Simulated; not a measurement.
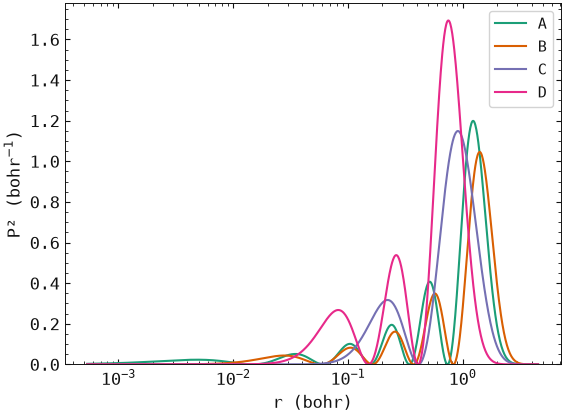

Pu with charge +9.5; electrons: [Ne] 3s2 3p5.5 3d10 4s2 4p6 4d10 4f14 5s2 5p6 5d10 5f3 6s2 6p2 (3p: 3 up, 2.5 down, 5f: 3 up, 0 down, 6p: 2 up, 0 down). The calculation used the in-house radial solver at this level: scalar-relativistic Kohn-Sham, r2SCAN, spin-polarised, spherical densities, finite nucleus.

```
Z 94
configuration [Ne] 3s2 3p3 3p2.5 3d10 4s2 4p6 4d10 4f14 5s2 5p6 5d10 5f3 6s2 6p2
relativity scalar-relativistic
functional r2scan,r2scan
spin polarised
nucleus finite rms 5.8948 fm
c 137.035999084
```

The plot shows the radial probability densities P² of 6p up, 5d up, 5f up and 6s up.

> Which curve belongs to which orbital?

A is 6s up; B is 6p up; C is 5f up; D is 5d up. 5d up: outer maximum at 0.751 bohr, ⟨r⟩ = 0.819 bohr, 2 nodes, eigenvalue −249.8 eV; 5f up: outer maximum at 0.909 bohr, ⟨r⟩ = 1.06 bohr, 1 node, eigenvalue −134.2 eV; 6s up: outer maximum at 1.23 bohr, ⟨r⟩ = 1.29 bohr, 5 nodes, eigenvalue −177.5 eV; 6p up: outer maximum at 1.41 bohr, ⟨r⟩ = 1.47 bohr, 4 nodes, eigenvalue −142.3 eV.

The run behind this took 0.28 s of wall time on one thread (processor not recorded).
